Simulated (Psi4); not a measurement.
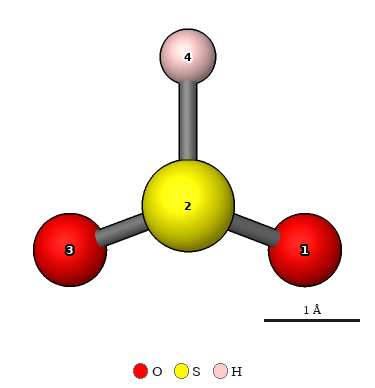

**Figure 1.** The structure (ball-and-stick view, seen on its broad side; atoms are numbered from 1 in the order of the input).

## Single-point calculation of HSO2 (charge −1)

HSO2, charge −1, SMILES O=[SH][O-], computed with CCD/6-31++G**, RHF (Psi4 1.11).

The geometry comes from this level: GFN2-xTB.

## Log
```
=> Loading Basis Set <=

    Name: 6-31++G**
    Role: ORBITAL
    Keyword: BASIS

         ---------------------------------------------------------
                                   SCF
                              RHF Reference
                        1 Threads,   1525 MiB Core
         ---------------------------------------------------------

  ==> Geometry <==

    Molecular point group: c1
    Full point group: C1

    Geometry (in Angstrom), charge = -1, multiplicity = 1:

       Center              X                  Y                   Z               Mass
    ------------   -----------------  -----------------  -----------------  -----------------
         O           -1.059349316097     0.418236487675     0.642880926204    15.994914619570
         S           -0.060199316097     0.044626487675    -0.390239073796    31.972071174400
         O            1.146370683903    -0.601743512325     0.186920926204    15.994914619570
         H            0.528660683903     1.496666487675    -0.789679073796     1.007825032230

  Running in c1 symmetry.

  Rotational constants: A =      1.19959  B =      0.33081  C =      0.27691 [cm^-1]
  Rotational constants: A =  35962.80120  B =   9917.35817  C =   8301.49707 [MHz]
  Nuclear repulsion =  113.677888578543232

  Charge       = -1
  Multiplicity = 1
  Electrons    = 34
  Nalpha       = 17
  Nbeta        = 17

  ==> Algorithm <==

  SCF Algorithm Type is CD.
  DIIS enabled.
  MOM disabled.
  Fractional occupation disabled.
  Guess Type is SAD.
  Energy threshold   = 1.00e-08
  Density threshold  = 1.00e-08
  Integral threshold = 1.00e-12

  ==> Primary Basis <==

  Basis Set: 6-31++G**
    Blend: 6-31++G**
    Number of shells: 30
    Number of basis functions: 67
    Number of Cartesian functions: 67
    Spherical Harmonics?: false
    Max angular momentum: 2

  ==> Integral Setup <==

  ==> CDJK: Cholesky-decomposed J/K Matrices <==

    J tasked:                     Yes
    K tasked:                     Yes
    wK tasked:                     No
    Integrals threads:              1
    Memory [MiB]:                1144
    Algorithm:                   Core
    Integral Cache:              SAVE
    Schwarz Cutoff:             1E-12
    Cholesky tolerance:      1.00E-04
    No. Cholesky vectors:         257

  Minimum eigenvalue in the overlap matrix is 2.4632017380E-03.
  Reciprocal condition number of the overlap matrix is 3.1662889938E-04.
    Using symmetric orthogonalization.

  ==> Pre-Iterations <==

  SCF Guess: Superposition of Atomic Densities via on-the-fly atomic UHF (no occupation information).

   -------------------------
    Irrep   Nso     Nmo
   -------------------------
     A         67      67
   -------------------------
    Total      67      67
   -------------------------

  ==> Iterations <==

                        Total Energy        Delta E     RMS |[F,P]|

   @RHF iter SAD:  -547.31730772596416   -5.47317e+02   0.00000e+00
   @RHF iter   1:  -547.54196142362332   -2.24654e-01   1.03518e-02 DIIS/ADIIS
   @RHF iter   2:  -547.63931414955243   -9.73527e-02   8.45028e-03 DIIS/ADIIS
   @RHF iter   3:  -547.75759400299819   -1.18280e-01   5.87296e-04 SOSCF, nmicro=5
   @RHF iter   4:  -547.75902807632485   -1.43407e-03   1.37965e-05 SOSCF, nmicro=5
   @RHF iter   5:  -547.75902881877880   -7.42454e-07   6.04917e-07 SOSCF, nmicro=5
   @RHF iter   6:  -547.75902881997217   -1.19337e-09   2.85849e-08 SOSCF, nmicro=5
   @RHF iter   7:  -547.75902881997456   -2.38742e-12   1.51199e-09 SOSCF, nmicro=conv
  Energy and wave function converged.

  ==> Post-Iterations <==

    Orbital Energies [Eh]
    ---------------------

    Doubly Occupied:

       1A    -91.909392     2A    -20.326431     3A    -20.326344
       4A     -8.891700     5A     -6.575251     6A     -6.574729
       7A     -6.572027     8A     -1.192670     9A     -1.086125
      10A     -0.629067    11A     -0.431564    12A     -0.400537
      13A     -0.397283    14A     -0.264179    15A     -0.241967
      16A     -0.234657    17A     -0.135253

    Virtual:

      18A      0.189123    19A      0.241497    20A      0.244197
      21A      0.245009    22A      0.300327    23A      0.367942
      24A      0.429920    25A      0.443166    26A      0.470140
      27A      0.476415    28A      0.499537    29A      0.502907
      30A      0.534994    31A      0.546705    32A      0.620800
      33A      0.627467    34A      0.835431    35A      0.889842
      36A      0.999807    37A      1.034713    38A      1.153153
      39A      1.175231    40A      1.213863    41A      1.394745
      42A      1.531110    43A      1.545969    44A      1.704290
      45A      1.704794    46A      1.732650    47A      1.768853
      48A      1.774773    49A      1.842069    50A      1.934638
      51A      1.995377    52A      2.322868    53A      2.324798
      54A      2.351858    55A      2.353876    56A      2.404121
      57A      2.521653    58A      2.525163    59A      2.650987
      60A      2.672784    61A      2.784512    62A      3.013805
      63A      3.324611    64A      3.424562    65A      4.592386
      66A      4.635282    67A      4.656368

    Final Occupation by Irrep:
              A
    DOCC [    17 ]
    NA   [    17 ]
    NB   [    17 ]

  @RHF Final Energy:  -547.75902881997456

   => Energetics <=

    Nuclear Repulsion Energy =            113.6778885785432323
    One-Electron Energy =                -990.4954801733368868
    Two-Electron Energy =                 329.0585627748191087
    Total Energy =                       -547.7590288199744464

Computation Completed

Properties will be evaluated at   0.000000,   0.000000,   0.000000 [a0]

Properties computed using the SCF density matrix

 Multipole Moments:

 ------------------------------------------------------------------------------------
     Multipole            Electronic (a.u.)      Nuclear  (a.u.)        Total (a.u.)
 ------------------------------------------------------------------------------------

 L = 1.  Multiply by 2.5417464519 to convert [e a0] to [Debye]
 Dipole X            :         -0.7111224            0.4944328           -0.2166896
 Dipole Y            :         -1.4725531            1.4033750           -0.0691781
 Dipole Z            :         -0.1388880           -0.7466108           -0.8854988
 Magnitude           :                                                    0.9142473

 ------------------------------------------------------------------------------------

	total time  =          1 seconds =       0.02 minutes

  Module DFOCC Options:
  ----------------------------------------------------------------------------
  ACTIVE                        => (empty)
  BASIS_RELATIVISTIC            => (empty)
  BENCH                         => (empty)
  CC_DIIS_MAX_VECS              => (empty)
  CC_DIIS_MIN_VECS              => (empty)
  CC_LAMBDA                     => (empty)
  CC_MAXITER                    => (empty)
  CC_TYPE                       => CD              !
  CHOLESKY                      => TRUE            !
  CHOLESKY_TOLERANCE            => (empty)
  CI_TYPE                       => (empty)
  COMPUT_S2                     => (empty)
  CUBEPROP_BASIS_FUNCTIONS      => (empty)
  CUBEPROP_FILEPATH             => (empty)
  CUBEPROP_ISOCONTOUR_THRESHOLD => (empty)
  CUBEPROP_ORBITALS             => (empty)
  CUBEPROP_TASKS                => (empty)
  CUBIC_BASIS_TOLERANCE         => (empty)
  CUBIC_BLOCK_MAX_POINTS        => (empty)
  CUBIC_GRID_OVERAGE            => (empty)
  CUBIC_GRID_SPACING            => (empty)
  CUTOFF                        => (empty)
  DDX                           => (empty)
  DEBUG                         => (empty)
  DERTYPE                       => (empty)
  DF_BASIS_CC                   => (empty)
  DIE_IF_NOT_CONVERGED          => (empty)
  DKH_ORDER                     => (empty)
  DOCC                          => (empty)
  DO_DIIS                       => (empty)
  DO_LEVEL_SHIFT                => (empty)
  DO_SCS                        => FALSE           !
  DO_SOS                        => FALSE           !
  E3_SCALE                      => (empty)
  EKT_IP                        => (empty)
  EXTERNAL_POTENTIAL_SYMMETRY   => (empty)
  E_CONVERGENCE                 => 1e-06           !
  FREEZE_CORE                   => (empty)
  FREEZE_CORE_POLICY            => (empty)
  FROZEN_DOCC                   => (empty)
  FROZEN_UOCC                   => (empty)
  HESS_TYPE                     => (empty)
  INTEGRAL_CUTOFF               => (empty)
  INTEGRAL_PACKAGE              => (empty)
  LEVEL_SHIFT                   => (empty)
  LINEQ_SOLVER                  => (empty)
  LITERAL_CFOUR                 => (empty)
  LS_THC_BASIS_TOLERANCE        => (empty)
  LS_THC_DF                     => (empty)
  LS_THC_PRUNING_SCHEME         => (empty)
  LS_THC_RADIAL_POINTS          => (empty)
  LS_THC_SPHERICAL_POINTS       => (empty)
  LS_THC_S_EPSILON              => (empty)
  LS_THC_WEIGHTS_TOLERANCE      => (empty)
  MAT_NUM_COLUMN_PRINT          => (empty)
  MAX_MOGRAD_CONVERGENCE        => (empty)
  MAX_RADIAL_MOMENT             => (empty)
  MBIS_D_CONVERGENCE            => (empty)
  MBIS_MAXITER                  => (empty)
  MBIS_PRUNING_SCHEME           => (empty)
  MBIS_RADIAL_POINTS            => (empty)
  MBIS_SPHERICAL_POINTS         => (empty)
  MOLDEN_WITH_VIRTUAL           => (empty)
  MOLDEN_WRITE                  => (empty)
  MO_DIIS_NUM_VECS              => (empty)
  MO_MAXITER                    => (empty)
  MO_STEP_MAX                   => (empty)
  MP2_AMP_TYPE                  => (empty)
  MP2_OS_SCALE                  => (empty)
  MP2_SOS_SCALE                 => (empty)
  MP2_SOS_SCALE2                => (empty)
  MP2_SS_SCALE                  => (empty)
  MP2_TYPE                      => (empty)
  MP_TYPE                       => (empty)
  NAT_ORBS                      => FALSE           !
  NUM_FROZEN_DOCC               => (empty)
  NUM_FROZEN_UOCC               => (empty)
  NUM_GPUS                      => (empty)
  OCC_ORBS_PRINT                => (empty)
  OEPROP                        => (empty)
  OO_SCALE                      => (empty)
  OPT_METHOD                    => (empty)
  ORBITAL_OPTIMIZER_PACKAGE     => (empty)
  ORB_OPT                       => FALSE           !
  ORB_RESP_SOLVER               => (empty)
  ORTH_TYPE                     => (empty)
  PARENT_SYMMETRY               => (empty)
  PCG_BETA_TYPE                 => (empty)
  PCG_CONVERGENCE               => (empty)
  PCG_MAXITER                   => (empty)
  PCM                           => (empty)
  PE                            => (empty)
  PPL_TYPE                      => (empty)
  PRINT                         => (empty)
  PRINT_NOONS                   => (empty)
  PROPERTIES                    => (empty)
  PROPERTIES_ORIGIN             => (empty)
  PUREAM                        => (empty)
  QCHF                          => (empty)
  QC_MODULE                     => (empty)
  RAS1                          => (empty)
  RAS2                          => (empty)
  RAS3                          => (empty)
  RAS4                          => (empty)
  READ_SCF_3INDEX               => (empty)
  REGULARIZATION                => (empty)
  REG_PARAM                     => (empty)
  RELATIVISTIC                  => (empty)
  REMP_A                        => (empty)
  RESTRICTED_DOCC               => (empty)
  RESTRICTED_UOCC               => (empty)
  RMS_MOGRAD_CONVERGENCE        => (empty)
  R_CONVERGENCE                 => (empty)
  SCF_TYPE                      => CD              !
  SCREENING                     => (empty)
  SCS_TYPE                      => (empty)
  SOCC                          => (empty)
  SOS_TYPE                      => (empty)
  TRIPLES_IABC_TYPE             => (empty)
  WFN                           => (empty)
  WFN_TYPE                      => DF-CCD          !
  WRITER_FILE_LABEL             => (empty)
  ZORA_BASIS_TOLERANCE          => (empty)
  ZORA_NR_DEBUG                 => (empty)
  ZORA_PRUNING_SCHEME           => (empty)
  ZORA_RADIAL_POINTS            => (empty)
  ZORA_SPHERICAL_POINTS         => (empty)

	For this residual convergence, default PCG convergence is:     1.00e-07
	For this energy convergence, default residual convergence is:     3.16e-07

 ==============================================================================
 ==============================================================================
 ==============================================================================

                       CD-CCD

 ==============================================================================
 ==============================================================================
 ==============================================================================

	MO spaces...

	 FC   OCC   VIR   FV
	----------------------
	  0   17    50    0
	Reading Cholesky vectors from disk ...
	Cholesky decomposition threshold: 1.00e-04
	Number of Cholesky vectors:     257

	Total memory requirement for DF+CC int:     29.18 MB
	Memory for high mem Wabef algorithm   :     28.67 MB
	I will use the HIGH_MEM Wabef algorithm!

	Computing CD-MP2 energy ...
	=======================================================================
	Nuclear Repulsion Energy (a.u.)    :   113.67788857854323
	CD-HF Energy (a.u.)                :  -547.75902881997456
	REF Energy (a.u.)                  :  -547.75902881997456
	CD-MP2 Correlation Energy (a.u.)   :    -0.54684851002321
	CD-MP2 Total Energy (a.u.)         :  -548.30587732999777
	=======================================================================

 ==============================================================================
 ================ Performing DF-CCD iterations... =============================
 ==============================================================================

  Iter       E_corr                  DE                 T2 RMS
  ----   ----------------      ----------------       ----------
   1      -0.5313370889          0.0155114211         6.91e-05
   2      -0.5435058598         -0.0121687709         2.43e-05
   3      -0.5457817241         -0.0022758643         8.46e-06
   4      -0.5457798282          0.0000018959         2.13e-06
   5      -0.5458118053         -0.0000319772         8.21e-07
   6      -0.5458234239         -0.0000116186         2.51e-07
   7      -0.5458153719          0.0000080520         8.51e-08
   8      -0.5458178122         -0.0000024403         3.18e-08
   9      -0.5458172982          0.0000005139         9.19e-09

 ==============================================================================
 ===================== DF-CCD ITERATIONS ARE CONVERGED ========================
 ==============================================================================

	=======================================================================
	================ CCD FINAL RESULTS ====================================
	=======================================================================
	Nuclear Repulsion Energy (a.u.)    :   113.67788857854323
	SCF Energy (a.u.)                  :  -547.75902881997456
	REF Energy (a.u.)                  :  -547.75902881997456
	CD-CCD Correlation Energy (a.u.)   :    -0.54581729824448
	CD-CCD Total Energy (a.u.)         :  -548.30484611821907
	=======================================================================

	total time  =          2 seconds =       0.03 minutes
```

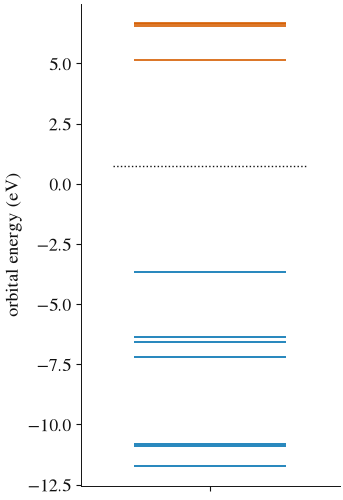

**Figure 2.** Orbital energies near the frontier (SCF reference); the dotted line parts filled from empty levels, and levels within 0.02 eV of each other stand side by side. Highest filled −3.68 eV, lowest empty 5.15 eV, 8.83 eV apart.

The run was set up as follows.

## The input (run.py)
```python
import numpy as np
from ase.calculators.psi4 import Psi4
from ase import Atoms

atoms = Atoms(['O', 'S', 'O', 'H'], positions=[
    [-1.198220, 0.078790, 0.730410],
    [-0.199070, -0.294820, -0.302710],
    [1.007500, -0.941190, 0.274450],
    [0.389790, 1.157220, -0.702150],
])
calc = Psi4(atoms=atoms, method='ccd', basis='6-31++G**', memory='1600MB', num_threads=1, charge=-1, multiplicity=1, label='ho2s', reference='rhf')
calc.psi4.set_options({'cc_type': 'cd', 'scf_type': 'cd', 'soscf': True})
atoms.calc = calc

print(f'energy: {atoms.get_potential_energy():.6f} eV')
```

Launch command:
```bash
python run.py
```

## Summary

```tsv
quantity	value
outcome	converged
total energy	−548.304846 hartree
SCF energy	−547.759029 hartree
MP2 energy	−548.305877 hartree
correlation energy	−0.545817 hartree
basis functions	67
HOMO of the SCF reference	−3.68 eV
LUMO of the SCF reference	5.15 eV
hardware	1 thread of Intel Xeon (Granite Rapids), 16 GiB of memory available, shared host
wall time	3.9 s
peak memory	0.24 GiB
```

Settings noted for this run: soscf set to true.
